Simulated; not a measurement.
Single-point calculation of GeSe2

- system: GeSe2 (slab, 3 atoms in the cell)
- method: DFT PBE+D3(BJ), scalar-relativistic, plane waves, PAW, PAW set soft_1, no spin polarisation

Figures and captions count atoms from 1; the log counts them from 0 in places.

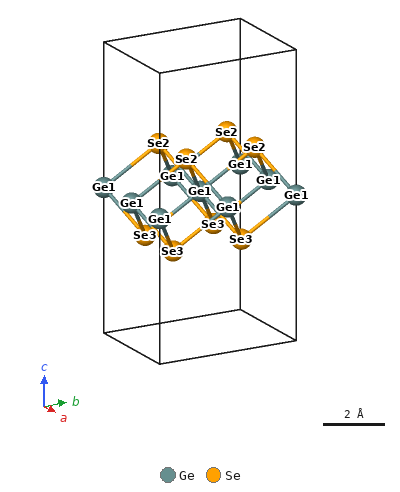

The structure as given in the input (ball-and-stick view of the 2 × 2 repeat of the cell, with the vacuum cut short, seen slightly off an axis; atoms are numbered from 1 in the order of the input). An atom can appear more than once, as a periodic image. Near neighbours in the periodic cell (some may lie outside the picture): Ge has 6 Se at 2.35 Å; Se has 3 Ge at 2.35 Å.

**Results in brief**

| quantity | value |
| --- | --- |
| outcome | converged |
| electrons treated | 46 |
| free energy | −15232.9764 eV |
| work function, top face | 5.02 eV |
| work function, bottom face | 5.02 eV |
| Fermi energy | −5.016 eV |
| gap on the k-point mesh | none (metallic) |
| work function (upper face) | 5.02 eV |
| largest force (length of the vector) | 3.574 eV/Å |
| hardware | 1 thread of Arm Neoverse N1, 24 GiB of memory available, shared host |
| wall time | 8.7 s |
| peak memory | 0.47 GiB |

**Input file**
```yaml
crystal:
  lattice:
    - [3.2821152, 0.0, 0.0]
    - [-1.6410576, 2.8423951413, 0.0]
    - [0.0, 0.0, 32.0]
  atoms:
    - { symbol: Ge, position: [0.0, 0.0, 0.5] }
    - { symbol: Se, position: [0.3333333333, 0.6666666667, 0.5434962861] }
    - { symbol: Se, position: [0.6666666667, 0.3333333333, 0.4565037139] }
  periodic: [true, true, false]
basis:
  ecutwfc: 420
kpoints:
  mp_grid: { grid: [6, 6, 1] }
hamiltonian:
  xc: pbe
  pseudopotentials: { kind: paw, paw: { folder: soft_1 } }
  dispersion: d3bj
scf:
  occupations: { method: gaussian, width: 0.1 }
output:
  forces: true
  stress: true
  eigenvalues: true
```

Command:
```bash
dft run input.yaml --threads 1 --pin off --max-ram 3072MiB --backend cpu --events-out ev --progress --plain --runs-dir out
```

**The program's output**
```
Engine: dft, aarch64-unknown-linux-gnu
Pseudopotentials: kind: paw
Pseudopotential: Ge, paw, valence charge 14, recommended cutoff 420 eV (normal), [file]
Pseudopotential: Se, paw, valence charge 16, recommended cutoff 420 eV (normal), [file]
Functional definition: PBE
  parameter kappa = 0.804
  parameter beta = 0.06672455060314922
  exchange = pbe_x(kappa = kappa, mu = beta*pi^2/3)
  correlation = pbe_c(beta = beta)
Crystal: 3 atoms, lattice volume = 298.530 Å³
Basis set: ecut = 420 eV, 5951 PW (Γ), exchange–correlation on 48×48×432 points (8 copies of the dense FFT grid, shifted against one another)
Bands: 28, of which v1, the nominal top of the filled ones, is band 23 counted from 1 (22 counted from 0)
Symmetry: 12 space group operations
Space group: P-3m1 (ITA 164), of the structure as read, at distance tolerance 6.7e-5 Å
k-points: 7 of 36
Non-local potential: Ge, projectors of the file, l = 0: 2, l = 1: 2, l = 2: 3, l = 3: 1
Non-local potential: Se, projectors of the file, l = 0: 2, l = 1: 2, l = 2: 3, l = 3: 1
PAW form: soft (Blöchl's): semilocal exchange-correlation on the pseudo side does not see the compensation charge
PAW one-centre angular grid: Ge, 590 points (default); XC on 64 Gauss nodes
PAW one-centre angular grid: Se, 590 points (default); XC on 64 Gauss nodes
Initial density: superposition of atomic densities (neutral atoms: chi_scale 0, normalization atom)
Initial wavefunctions: pseudopotential atomic-orbital guess
Functional: x = pbe(κ = 0.804, μ = 0.2195149727645171), c = pbe(β = 0.06672455060314922)
iter 1 solved again at ethr=1.50e-3 eV; its pass at ethr=3.10e-3 eV (dr2=6.92e-1 eV) is discarded
SCF iter   1: F=—  HF=-15233.100977 eV  |F-HF|=—  |Δ(HF+E_count)|=         —  Δρ=1.73e-2  dr2=6.96e-1  ethr=1.50e-3  ⟨swp⟩=1.4  Hψ=1651  notcnv=0
preconditioner: auto → LDOS  [metal: Δε(μ)=0.060 eV  Ē_g=11.710 eV  σ=0.100 eV  W_gap=0.31  n_scr=20 (ndim 8)  ℏωp=8.6 eV  f_vac=0.789  D(μ)=2.36/eV (n_scr^D=12)  β→1.0]
SCF iter   2: F=—  HF=-15232.982862 eV  |F-HF|=—  |Δ(HF+E_count)|=   1.18e-1  Δρ=4.29e-3  dr2=9.53e-2  ethr=1.50e-3  ⟨swp⟩=5.3  Hψ=596  notcnv=0  defer=3
SCF iter   3: F=—  HF=-15232.984499 eV  |F-HF|=—  |Δ(HF+E_count)|=   1.64e-3  Δρ=2.07e-3  dr2=2.87e-2  ethr=2.07e-4  ⟨swp⟩=4.1  Hψ=511  notcnv=0  defer=4
SCF iter   4: F=—  HF=-15232.977333 eV  |F-HF|=—  |Δ(HF+E_count)|=   7.17e-3  Δρ=7.36e-4  dr2=3.71e-3  ethr=6.24e-5  ⟨swp⟩=3.6  Hψ=365  notcnv=0  defer=4
SCF iter   5: F=—  HF=-15232.976497 eV  |F-HF|=—  |Δ(HF+E_count)|=   8.36e-4  Δρ=2.42e-4  dr2=1.99e-4  ethr=8.06e-6  ⟨swp⟩=3.0  Hψ=388  notcnv=0  defer=4
SCF iter   6: F=—  HF=-15232.976344 eV  |F-HF|=—  |Δ(HF+E_count)|=   1.53e-4  Δρ=5.79e-5  dr2=8.88e-6  ethr=4.32e-7  ⟨swp⟩=3.0  Hψ=372  notcnv=0  defer=4
SCF iter   7: F=—  HF=-15232.976372 eV  |F-HF|=—  |Δ(HF+E_count)|=   2.85e-5  Δρ=1.83e-5  dr2=1.70e-6  ethr=1.93e-8  ⟨swp⟩=3.0  Hψ=397  notcnv=0  defer=4
SCF iter   8: F=—  HF=-15232.976371 eV  |F-HF|=—  |Δ(HF+E_count)|=   1.38e-6  Δρ=4.31e-6  dr2=3.90e-8  ethr=2.17e-10  ⟨swp⟩=14.6  Hψ=1432  notcnv=0
SCF iter   9: F=-15232.976371 eV  HF=-15232.976371 eV  |F-HF|=2.12e-8  |Δ(HF+E_count)|=   1.14e-7  Δρ=1.33e-6  dr2=3.21e-9  ethr=8.48e-11  ⟨swp⟩=7.7  Hψ=868  notcnv=0
SCF 1 converged in 9 iterations: F = -15232.976371 eV  dr2 = 3.21e-9
  greatest PAW one-centre occupation: 1.000 electrons in one spin orbital (limit 2), on the Se atom at site 2 (counted from 0), in its partial waves of l = 2
SCF converged after 9 iterations
Free energy (F): -15232.976371 eV
Harris-Foulkes:  -15232.976371 eV  (|F-HF|=2.12e-8)
Internal energy: -15232.965453 eV  (E = F + TS)
E sigma→0 (E₀):  -15232.970912 eV
Entropy (-TS):   -0.010918 eV (-3.639 meV/atom)
Fermi energy:    -5.015865 eV
--- Per-component energies (eV) ---
  E_band       = -1544.189647
  E_kinetic    = 328.333083
  E_local      = -141298.593750  (includes V_loc(G=0)·N_el)
  E_nonlocal   = -488.023414
  E_hartree    = 70419.292893
  E_xc         = -247.451131
  E_vxc        = -253.441686  (∫ρ·V_xc dr)
  E_paw        = -6275.721762  (= ΣΔE_a)
  E_vpaw       = -671.053934  (= ΣTr[D̂ρ^β])
  E_aug_tail   = -0.000767  (compensation charges beyond the density's cutoff)
  E_ewald      = 62330.137784
  E_disp       = -0.938390  (pairwise vdW)
  E_smearing   = -0.010918  (= −TS)
  E_closure    = 0.000000  (closes the sum)
  Σ components = -15232.976371   (vs F -15232.976371, Δ=0.00e0)
--- Forces (eV/Å), atoms counted from 1 ---
  atom   1  Ge     0.00000000     0.00000000     0.00000000
  atom   2  Se     0.00000000     0.00000000     3.57389450
  atom   3  Se    -0.00000000    -0.00000000    -3.57389450
  max |Σ_I F_I| component: 4.44e-16 eV/Å
--- 2D stress c σ (N/m, compression-positive) ---
       19.564461      -0.000000       0.000000
        0.000000      19.564461       0.000000
        0.000000       0.000000       0.000000
  P = ½ c Tr σ = 19.5645 N/m
--- Band table (eV; the first three rows and the last of 7) ---
  k-point 0: bands = ["-52.7299", "-52.7299", "-52.7299", "-52.7299", "-52.6927", "-52.6927", "-52.6908", "-52.6908", "-52.6774", "-52.6765", "-30.2544", "-30.2544", "-30.2039", "-30.1937", "-30.1937", "-22.3629", "-19.5398", "-12.3516", "-7.5787", "-5.8158", "-5.8158", "-5.2268", "-5.2268", "-2.2881", "-1.0876 (-1.0876°)", "-0.4272", "-0.4232", "-0.4232"]
  k-point 1: bands = ["-52.7300", "-52.7298", "-52.7287", "-52.7287", "-52.6930", "-52.6928", "-52.6914", "-52.6909", "-52.6767", "-52.6759", "-30.2674", "-30.2462", "-30.2015", "-30.1948", "-30.1915", "-21.9028", "-19.1657", "-12.1964", "-8.9237", "-7.3321", "-7.1249", "-7.0294", "-5.0218", "-2.3315", "-0.8031 (-0.8031°)", "-0.0279 (-0.0288°)", "0.4941", "0.4956"]
  k-point 2: bands = ["-52.7301", "-52.7297", "-52.7264", "-52.7263", "-52.6938", "-52.6930", "-52.6925", "-52.6911", "-52.6752", "-52.6747", "-30.2965", "-30.2360", "-30.2130", "-30.1809", "-30.1778", "-20.5790", "-18.3346", "-13.4110", "-11.2064", "-9.1612", "-8.3988", "-6.7549", "-5.5431", "-4.3019", "-0.6487", "-0.3471", "1.0624", "1.3576"]
  k-point 6: bands = ["-52.7277", "-52.7272", "-52.7269", "-52.7269", "-52.6943", "-52.6931", "-52.6931", "-52.6915", "-52.6740", "-52.6740", "-30.2739", "-30.2739", "-30.1939", "-30.1939", "-30.1716", "-18.1736", "-18.1736", "-15.3217", "-11.0866", "-11.0866", "-10.8235", "-6.9549", "-6.9549", "-3.4966", "0.4229", "0.4229", "1.7157", "4.0656"]
  ° read free of the cell's end (the report's vacuum.weakly_bound_levels)
```

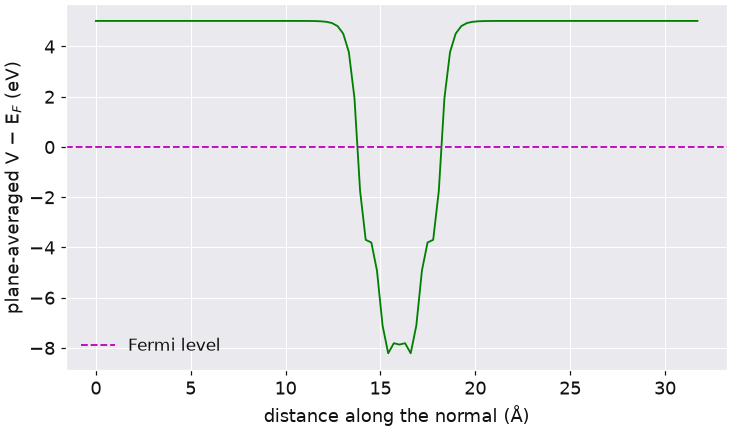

Plane average of the electrostatic potential energy of an electron across the cell, from the Fermi level. The vacuum level lies 5.02 eV above the Fermi level.

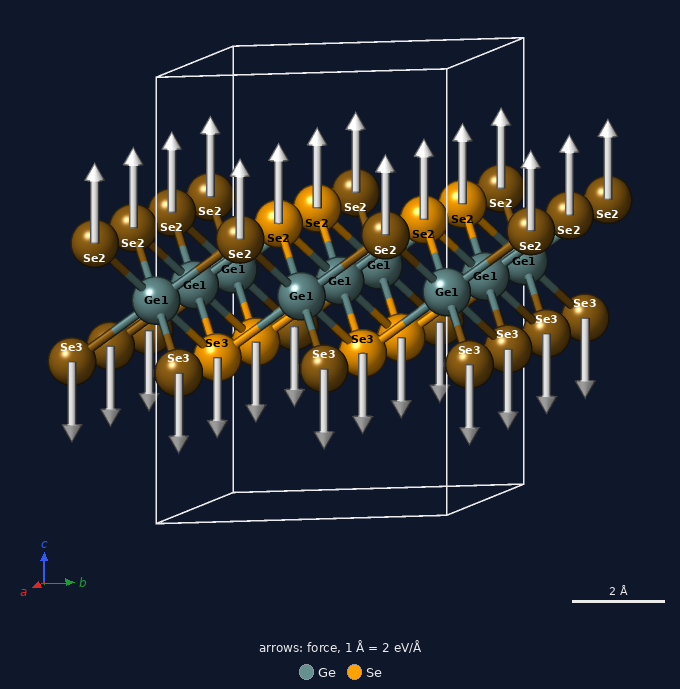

Forces on the atoms as white arrows (ball-and-stick view of the 2 × 2 repeat of the cell, with the vacuum cut short, seen slightly off an axis; neighbours outside the cell are drawn fainter; atoms are numbered from 1 in the order of the input). The largest act on Se2, Se3 (3.57 eV/Å). The geometry is not a stationary point of this energy.
